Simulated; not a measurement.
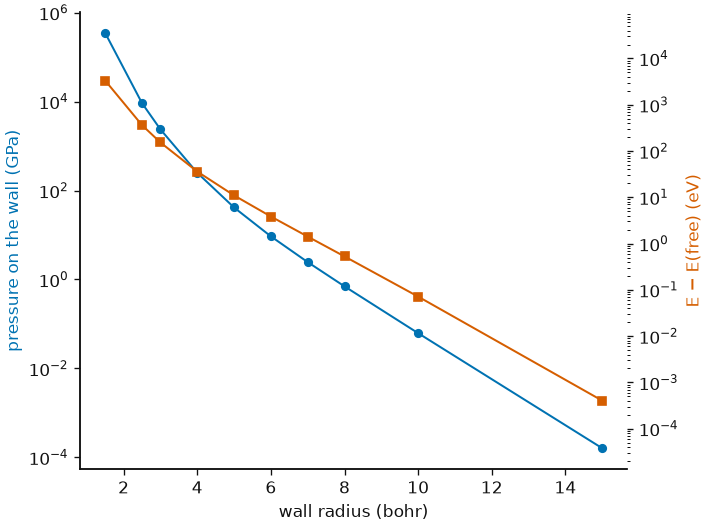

System: the neutral protactinium atom, configuration [Rn] 5f2 6d1 7s2 (high spin). It is put inside a hard spherical wall of varying radius. Computed with the in-house radial solver: scalar-relativistic Kohn-Sham, LDA (Slater exchange, VWN5 correlation), spin-polarised, spherical densities, finite nucleus. The plot shows the pressure on the wall (left axis) and the energy above the free species (right axis).

Q: Read the pressure and the energy cost of confinement.

A: The pressure grows from 0.00016 GPa at 15 bohr through 9.3 GPa at 6 bohr to 350000 GPa at 1.5 bohr, and the energy above the free species from 0.000403 eV through 3.85 eV to 3329 eV. The pressure is −dE/dV with V = 4πR³/3.

Time and hardware: 11 timed runs behind this needed 0.29 to 0.33 s of wall time each (median 0.3 s), on one thread (processor not recorded).
